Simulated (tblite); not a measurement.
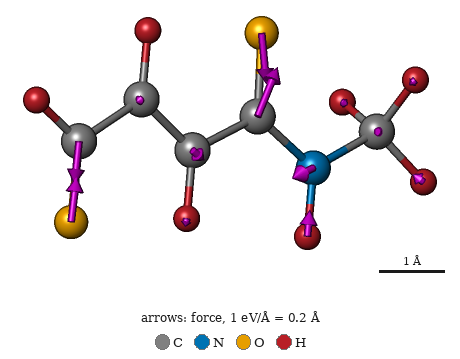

Starting geometry of C₅H₇NO₂ with the computed forces as purple arrows. The picture is a ball-and-stick view, seen from a free direction.

Method: GFN2-xTB geometry optimisation, gas phase (tblite). 

**What follows when this structure is relaxed?**

It isn't relaxed: the largest force vector, on a C atom, is 4.40 eV/Å. The final displacements have little in common with the starting forces (cosine between the two patterns 0.15). The largest move after the best rigid fit is that of an H atom, 0.76 Å. By element the largest moves are H 0.76 Å, O 0.28 Å, C 0.17 Å, N 0.14 Å. Near-neighbour distances that change, for instance: C–O 1.295 → 1.215 Å, H–N 1.071 → 1.007 Å, C–O 1.263 → 1.205 Å, C–N 1.409 → 1.354 Å. Among the angles between lasting bonds that change: N–C–C 124.3° → 113.7°, O–C–C 115.2° → 123.1°, C–C–H 123.7° → 118.4°. Groups turn about C–N by about 50°. The energy falls by 0.711 eV in 116 geometry steps. The run took 0.6 s on 1 thread of Arm Neoverse V1 (shared host).
